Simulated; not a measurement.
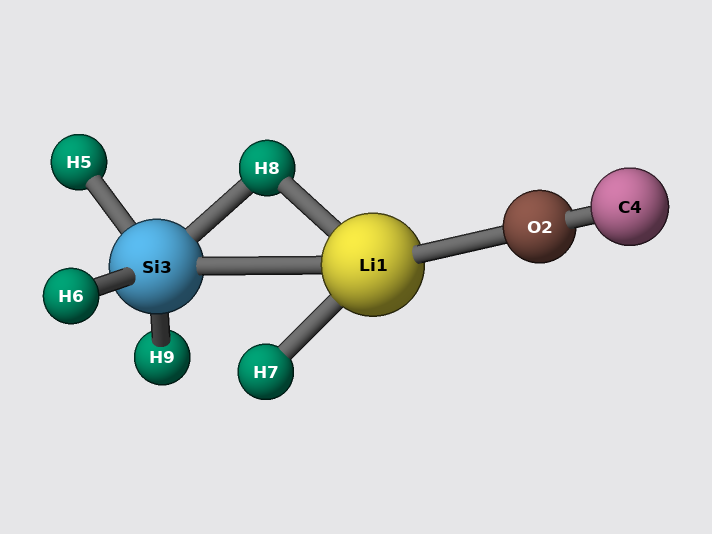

The questions are on Mulliken charges. Computed geometry: PBE0-D4/def2-TZVP optimisation. No frequency run is at hand to confirm it as a minimum. Level of theory: RKS PBE0-D4/def2-TZVP.

List the Mulliken charges.

```csv
atom,value (e)
Li1,0.63
O2,−0.08
Si3,−0.03
C4,0.10
H5,−0.10
H6,−0.03
H7,−0.27
H8,−0.18
H9,−0.03
```

Mulliken values depend strongly on the basis set and can even reverse the polarity of a bond.

Cost: the PBE0-D4/def2-TZVP run behind this (9 atoms in its input) needed 52 s of wall time on 2 threads of Arm Neoverse V2. The host was shared, and the program was a development build.
